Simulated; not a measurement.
# Single-point calculation of K8Li2Nb6O24 (part 1 of 2)

The run: single-point calculation of K8Li2Nb6O24 (defect cell, 40 atoms in the cell). Method and program: DFT, HSE06, PAW, plane waves (unnamed code).

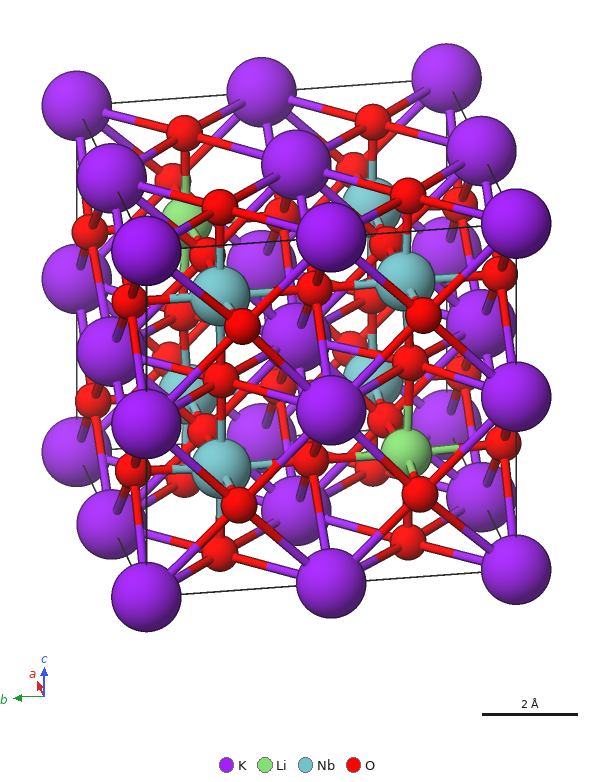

**Figure 1.** The structure (ball-and-stick view of the cell of the calculation, seen at an oblique angle).

### Input
```yaml
crystal:
  lattice:
    - [7.972960, 0.000000, 0.000000]
    - [0.000000, 7.972960, 0.000000]
    - [0.000000, 0.000000, 7.972960]
  atoms:
    - { symbol: K, position: [0.999723, 0.000200, 0.000129] }
    - { symbol: K, position: [0.999866, 0.000101, 0.499976] }
    - { symbol: K, position: [0.999627, 0.500425, 0.000021] }
    - { symbol: K, position: [0.999807, 0.500281, 0.500108] }
    - { symbol: K, position: [0.499859, 0.999990, 0.000163] }
    - { symbol: K, position: [0.499495, 0.000357, 0.499934] }
    - { symbol: K, position: [0.499851, 0.500510, 0.999927] }
    - { symbol: K, position: [0.499732, 0.500421, 0.500042] }
    - { symbol: Li, position: [0.249643, 0.250200, 0.250456] }
    - { symbol: Li, position: [0.749765, 0.750420, 0.750202] }
    - { symbol: Nb, position: [0.246097, 0.254115, 0.750387] }
    - { symbol: Nb, position: [0.253027, 0.750508, 0.245975] }
    - { symbol: Nb, position: [0.250010, 0.754128, 0.745959] }
    - { symbol: Nb, position: [0.749773, 0.246081, 0.253849] }
    - { symbol: Nb, position: [0.746083, 0.250403, 0.753759] }
    - { symbol: Nb, position: [0.753083, 0.746070, 0.250305] }
    - { symbol: O, position: [0.260971, 0.242987, 0.989641] }
    - { symbol: O, position: [0.255713, 0.238226, 0.510426] }
    - { symbol: O, position: [0.249435, 0.754278, 0.001870] }
    - { symbol: O, position: [0.253001, 0.750465, 0.501745] }
    - { symbol: O, position: [0.749785, 0.246058, 0.998071] }
    - { symbol: O, position: [0.746428, 0.249969, 0.498183] }
    - { symbol: O, position: [0.739272, 0.757690, 0.010618] }
    - { symbol: O, position: [0.743704, 0.762926, 0.489815] }
    - { symbol: O, position: [0.989149, 0.262293, 0.243114] }
    - { symbol: O, position: [0.001485, 0.250551, 0.753817] }
    - { symbol: O, position: [0.997907, 0.749921, 0.246538] }
    - { symbol: O, position: [0.010245, 0.738449, 0.756886] }
    - { symbol: O, position: [0.510251, 0.257589, 0.238340] }
    - { symbol: O, position: [0.501586, 0.254138, 0.750133] }
    - { symbol: O, position: [0.497840, 0.746461, 0.249746] }
    - { symbol: O, position: [0.489145, 0.743133, 0.761607] }
    - { symbol: O, position: [0.243537, 0.989923, 0.262159] }
    - { symbol: O, position: [0.246389, 0.998448, 0.749863] }
    - { symbol: O, position: [0.238527, 0.510581, 0.257078] }
    - { symbol: O, position: [0.249837, 0.498339, 0.746208] }
    - { symbol: O, position: [0.753043, 0.002070, 0.250307] }
    - { symbol: O, position: [0.756016, 0.010499, 0.737673] }
    - { symbol: O, position: [0.749649, 0.502159, 0.254033] }
    - { symbol: O, position: [0.761114, 0.489846, 0.743065] }
  symmetry: { detect: false }
kpoints:
  mp_grid: { grid: [1, 1, 1], shift: [0.25, 0.25, 0.25] }
hamiltonian:
  xc: hse06
scf:
  occupations: { method: fermi_dirac, width: 0.01 }
output:
  forces: true
  eigenvalues: true
  populations: true
  eigenstates: { kpoints: [[0.25, 0.25, 0.25]], e_range: [-6.0, 6.0], localisation: true }
```

Command:
```bash
dft run in.yaml --threads 8 --pin off --max-ram 13300MiB --runs-dir r --events-out ev --progress --plain
```

### Output
```
Pseudopotentials: kind: paw
Functional definition: HSE06
  parameter a = 0.25
  parameter omega = 0.11/bohr
  exchange = pbe_x - a*pbe_x_sr(omega) + a*exact_x_sr(omega)
  correlation = pbe_c
Crystal: 40 atoms, lattice volume = 506.826 Å³
Basis set: ecut = 420 eV, 9843 PW (Γ), exchange–correlation on 108×108×108 points (8 copies of the dense FFT grid, shifted against one another)
Bands: 190, of which v1, the nominal top of the filled ones, is band 150 counted from 1 (149 counted from 0)
Symmetry: 1 space group operations
k-points: 1
Non-local potential: K, projectors of the file, l = 0: 3, l = 1: 2, l = 2: 2
Non-local potential: Li, projectors of the file, l = 0: 3, l = 1: 2, l = 2: 1
Non-local potential: Nb, projectors of the file, l = 0: 3, l = 1: 2, l = 2: 2, l = 3: 1
Non-local potential: O, projectors of the file, l = 0: 2, l = 1: 2, l = 2: 1
PAW form: soft (Blöchl's): semilocal exchange-correlation on the pseudo side does not see the compensation charge
PAW frozen core: K, regenerated for the run's functional, and the local potential with it (the file was generated under x = pbe(κ = 0.804, μ = 0.2195149727645171), c = pbe(β = 0.06672455060314922))
PAW frozen core: Nb, regenerated for the run's functional, and the local potential with it (the file was generated under x = pbe(κ = 0.804, μ = 0.2195149727645171), c = pbe(β = 0.06672455060314922))
PAW frozen core: O, regenerated for the run's functional, and the local potential with it (the file was generated under x = pbe(κ = 0.804, μ = 0.2195149727645171), c = pbe(β = 0.06672455060314922))
PAW one-centre angular grid: K, 110 points (default); XC on 64 Gauss nodes
PAW one-centre angular grid: Li, 110 points (default); XC on 96 Gauss nodes
PAW one-centre angular grid: Nb, 590 points (default); XC on 64 Gauss nodes
PAW one-centre angular grid: O, 110 points (default); XC on 96 Gauss nodes
Initial density: superposition of atomic densities (neutral atoms: chi_scale 0, normalization atom), corrected by the library's trained network
Initial wavefunctions: pseudopotential atomic-orbital guess
Functional: x = pbe(κ = 0.804, μ = 0.2195149727645171), c = pbe(β = 0.06672455060314922), warm-up for x = pbe(κ = 0.804, μ = 0.2195149727645171) + 0.25 (exact − pbe) at short range (hse, ω = 0.20786987370883472 Å⁻¹), c = pbe(β = 0.06672455060314922); HSE06 as pw.x's `hse` composes it (authors' and Libxc's form: `xc: wpbeh`)
SCF iter   1: F=—  HF=-53660.990068 eV  |F-HF|=—  |Δ(HF+E_count)|=         —  Δρ=1.31e-2  dr2=2.92e-1  ethr=1.77e-3  ⟨swp⟩=20.0  Hψ=930  notcnv=3
preconditioner: auto → Kerker (q_TF=auto, 2.500 Å⁻¹)  [metal: Δε(μ)=0.036 eV  Ē_g=12.642 eV  σ=0.010 eV  W_gap=0.48  n_scr=146 (ndim 8)  ℏωp=25.1 eV  f_vac=0.014  D(μ)=125.99/eV (n_scr^D=2552)]
SCF iter   2: F=—  HF=-53660.936081 eV  |F-HF|=—  |Δ(HF+E_count)|=   5.40e-2  Δρ=8.88e-3  dr2=2.20e-1  ethr=9.72e-5  ⟨swp⟩=8.0  Hψ=438  notcnv=0  defer=2
preconditioner: auto → none  [insulator: Δε(μ)=0.041 eV  Ē_g=12.648 eV  σ=0.010 eV  W_gap=0.51  n_scr=146 (ndim 8)  ℏωp=25.1 eV  f_vac=0.013  D(μ)=128.78/eV (n_scr^D=2720)]
SCF iter   3: F=—  HF=-53661.563684 eV  |F-HF|=—  |Δ(HF+E_count)|=   6.28e-1  Δρ=3.87e-2  dr2=1.11e1  ethr=7.32e-5  ⟨swp⟩=8.0  Hψ=556  notcnv=0  defer=2  recentre
SCF iter   4: F=—  HF=-53661.282791 eV  |F-HF|=—  |Δ(HF+E_count)|=   2.81e-1  Δρ=3.37e-2  dr2=1.16e1  ethr=7.32e-5  ⟨swp⟩=8.0  Hψ=552  notcnv=0  defer=3
SCF iter   5: F=—  HF=-53660.923636 eV  |F-HF|=—  |Δ(HF+E_count)|=   3.59e-1  Δρ=7.34e-3  dr2=4.34e-1  ethr=7.32e-5  ⟨swp⟩=7.0  Hψ=447  notcnv=0
SCF iter   6: F=—  HF=-53660.925064 eV  |F-HF|=—  |Δ(HF+E_count)|=   1.43e-3  Δρ=9.62e-3  dr2=1.05e0  ethr=7.32e-5  ⟨swp⟩=2.0  Hψ=380  notcnv=0  recentre
SCF iter   7: F=—  HF=-53660.919271 eV  |F-HF|=—  |Δ(HF+E_count)|=   5.79e-3  Δρ=6.56e-3  dr2=4.81e-1  ethr=7.32e-5  ⟨swp⟩=2.0  Hψ=380  notcnv=0
SCF iter   8: F=—  HF=-53660.917895 eV  |F-HF|=—  |Δ(HF+E_count)|=   1.38e-3  Δρ=4.63e-3  dr2=2.02e-1  ethr=7.32e-5  ⟨swp⟩=2.0  Hψ=367  notcnv=0
iter 9 solved again at ethr=5.56e-6 eV; its pass at ethr=6.72e-5 eV (dr2=1.67e-2 eV) is discarded
SCF iter   9: F=—  HF=-53660.915436 eV  |F-HF|=—  |Δ(HF+E_count)|=   2.46e-3  Δρ=2.02e-3  dr2=1.67e-2  ethr=5.56e-6  ⟨swp⟩=20.0  Hψ=732  notcnv=1
SCF iter  10: F=—  HF=-53660.915243 eV  |F-HF|=—  |Δ(HF+E_count)|=   1.94e-4  Δρ=2.22e-3  dr2=2.06e-2  ethr=5.56e-6  ⟨swp⟩=2.0  Hψ=353  notcnv=0
SCF iter  11: F=—  HF=-53660.914615 eV  |F-HF|=—  |Δ(HF+E_count)|=   6.27e-4  Δρ=1.36e-3  dr2=4.74e-3  ethr=5.56e-6  ⟨swp⟩=2.0  Hψ=355  notcnv=0
SCF iter  12: F=—  HF=-53660.914514 eV  |F-HF|=—  |Δ(HF+E_count)|=   1.01e-4  Δρ=1.03e-3  dr2=2.20e-3  ethr=1.58e-6  ⟨swp⟩=5.0  Hψ=386  notcnv=0  defer=6
SCF iter  13: F=—  HF=-53660.914485 eV  |F-HF|=—  |Δ(HF+E_count)|=   2.95e-5  Δρ=7.29e-4  dr2=2.10e-3  ethr=7.34e-7  ⟨swp⟩=2.0  Hψ=350  notcnv=0
SCF iter  14: F=—  HF=-53660.914545 eV  |F-HF|=—  |Δ(HF+E_count)|=   6.07e-5  Δρ=8.88e-4  dr2=4.84e-3  ethr=7.00e-7  ⟨swp⟩=2.0  Hψ=345  notcnv=0
SCF iter  15: F=—  HF=-53660.914507 eV  |F-HF|=—  |Δ(HF+E_count)|=   3.88e-5  Δρ=6.97e-4  dr2=2.64e-3  ethr=7.00e-7  ⟨swp⟩=2.0  Hψ=344  notcnv=0
SCF iter  16: F=—  HF=-53660.914575 eV  |F-HF|=—  |Δ(HF+E_count)|=   6.85e-5  Δρ=1.19e-3  dr2=1.48e-2  ethr=7.00e-7  ⟨swp⟩=2.0  Hψ=344  notcnv=0  recentre
SCF iter  17: F=—  HF=-53660.914478 eV  |F-HF|=—  |Δ(HF+E_count)|=   9.67e-5  Δρ=3.05e-4  dr2=2.80e-4  ethr=7.00e-7  ⟨swp⟩=2.0  Hψ=345  notcnv=0
SCF iter  18: F=—  HF=-53660.914483 eV  |F-HF|=—  |Δ(HF+E_count)|=   5.08e-6  Δρ=2.76e-4  dr2=3.10e-4  ethr=9.33e-8  ⟨swp⟩=2.0  Hψ=346  notcnv=0
SCF iter  19: F=—  HF=-53660.914489 eV  |F-HF|=—  |Δ(HF+E_count)|=   5.84e-6  Δρ=2.16e-4  dr2=1.95e-4  ethr=9.33e-8  ⟨swp⟩=2.0  Hψ=344  notcnv=0
Initial density: handed on by an earlier stage of this run
Initial wavefunctions: those handed on with the density
Functional: x = pbe(κ = 0.804, μ = 0.2195149727645171) + 0.25 (exact − pbe) at short range (hse, ω = 0.20786987370883472 Å⁻¹), c = pbe(β = 0.06672455060314922); HSE06 as pw.x's `hse` composes it (authors' and Libxc's form: `xc: wpbeh`)
Exchange kernel: α = 0.2500, screened, ω = 0.2079 Å⁻¹, Wigner–Seitz truncation, v(0) = 776.4164 eV·Å³, q-mesh 1×1×1, nearest image of the exchange supercell L = 7.97 Å, pair-density grid 40×40×40, without the augmentation charges, whose exchange is taken in its separable form (sized by the pseudopotential files, 54×54×54 at the most)
Frozen-core exchange: fock
preconditioner: auto → Kerker (q_TF=auto, 2.500 Å⁻¹)  [metal: Δε(μ)=0.015 eV  Ē_g=14.998 eV  σ=0.010 eV  W_gap=0.36  n_scr=146 (ndim 8)  ℏωp=25.1 eV  f_vac=0.012  D(μ)=87.15/eV (n_scr^D=1502)]
hybrid outer 1: dexx = +2.073e-1 eV, tail = 2.25e-1 eV
preconditioner: auto → none  [insulator: Δε(μ)=0.072 eV  Ē_g=14.815 eV  σ=0.010 eV  W_gap=0.95  n_scr=146 (ndim 8)  ℏωp=25.1 eV  f_vac=0.014  D(μ)=10.35/eV (n_scr^D=56)]
hybrid outer 2: dexx = +8.613e-2 eV, tail = 5.14e-1 eV, Δε = 6.19e-2 eV (about 1.78e-1 eV left of the loop's levels), ΔF = 1.05e-1 eV/Å (tail 8.54e-1)
preconditioner: auto → none  [insulator: Δε(μ)=0.268 eV  Ē_g=14.803 eV  σ=0.010 eV  W_gap=1.00  n_scr=146 (ndim 8)  ℏωp=25.1 eV  f_vac=0.014  D(μ)=0.00/eV (n_scr^D=0)]
hybrid outer 3: dexx = +1.478e-2 eV, tail = 5.32e-2 eV, Δε = 1.11e-1 eV (about 8.99e-2 eV left of the loop's levels), ΔF = 4.58e-2 eV/Å (tail 3.96e-1)
preconditioner: auto → none  [insulator: Δε(μ)=0.328 eV  Ē_g=14.803 eV  σ=0.010 eV  W_gap=1.00  n_scr=146 (ndim 8)  ℏωp=25.1 eV  f_vac=0.014  D(μ)=0.00/eV (n_scr^D=0)]
Mixer restart at iter 9: flushing history
Mixer restart at iter 23: flushing history
hybrid outer 4: dexx = +2.433e-1 eV, tail = 8.95e-2 eV, Δε = 6.51e-2 eV (about 3.76e-1 eV left of the loop's levels), ΔF = 3.26e-1 eV/Å (tail 1.88e0)
preconditioner: auto → none  [insulator: Δε(μ)=0.383 eV  Ē_g=14.805 eV  σ=0.010 eV  W_gap=1.00  n_scr=146 (ndim 8)  ℏωp=25.1 eV  f_vac=0.014  D(μ)=0.00/eV (n_scr^D=0)]
Mixer restart at iter 14: flushing history
hybrid outer 5: dexx = +7.130e-1 eV, tail = inf eV, Δε = 7.35e-2 eV (about 4.51e-1 eV left of the loop's levels), ΔF = 2.20e-1 eV/Å (tail inf)
preconditioner: auto → none  [insulator: Δε(μ)=0.452 eV  Ē_g=14.805 eV  σ=0.010 eV  W_gap=1.00  n_scr=146 (ndim 8)  ℏωp=25.1 eV  f_vac=0.014  D(μ)=0.00/eV (n_scr^D=0)]
hybrid outer 6: dexx = +4.714e-2 eV, tail = inf eV, Δε = 2.43e-2 eV (about 7.39e-3 eV left of the loop's levels), ΔF = 7.94e-2 eV/Å (tail inf)
preconditioner: auto → none  [insulator: Δε(μ)=0.455 eV  Ē_g=14.805 eV  σ=0.010 eV  W_gap=1.00  n_scr=146 (ndim 8)  ℏωp=25.1 eV  f_vac=0.014  D(μ)=0.00/eV (n_scr^D=0)]
Mixer restart at iter 32: flushing history
hybrid outer 7: dexx = +3.527e-4 eV, tail = 1.33e-6 eV, Δε = 1.31e-3 eV (about 2.51e-4 eV left of the loop's levels), ΔF = 8.25e-3 eV/Å (tail 5.75e-3)
Mixer restart at iter 9: flushing history
SCF iter  19: F=—  HF=-53669.113877 eV  |F-HF|=—  |Δ(HF+E_count)|=   5.16e-9  Δρ=4.34e-7  dr2=1.33e-9  ethr=4.90e-12 (applied; sched 1.00e-12)  ⟨swp⟩=4.0  Hψ=425  notcnv=0
SCF iter  20: F=—  HF=-53669.113877 eV  |F-HF|=—  |Δ(HF+E_count)|=  8.15e-10  Δρ=4.52e-7  dr2=1.70e-9  ethr=4.01e-12 (applied; sched 1.00e-12)  ⟨swp⟩=6.0  Hψ=348  notcnv=0
SCF iter  21: F=—  HF=-53669.113877 eV  |F-HF|=—  |Δ(HF+E_count)|=  9.46e-10  Δρ=7.05e-7  dr2=4.02e-9  ethr=3.92e-12 (applied; sched 1.00e-12)  ⟨swp⟩=2.0  Hψ=340  notcnv=0  recentre
SCF iter  22: F=—  HF=-53669.113877 eV  |F-HF|=—  |Δ(HF+E_count)|=  7.86e-10  Δρ=4.86e-7  dr2=2.09e-9  ethr=4.19e-12 (applied; sched 1.00e-12)  ⟨swp⟩=4.0  Hψ=364  notcnv=0
SCF iter  23: F=—  HF=-53669.113877 eV  |F-HF|=—  |Δ(HF+E_count)|=  2.18e-11  Δρ=4.08e-7  dr2=1.48e-9  ethr=3.92e-12 (applied; sched 1.00e-12)  ⟨swp⟩=2.0  Hψ=340  notcnv=0
```

The HSE06 single point behind this (40 atoms in its input) needed 7.9 min on 8 threads of Arm Neoverse V1. The host was shared, and the unnamed code was a development build.
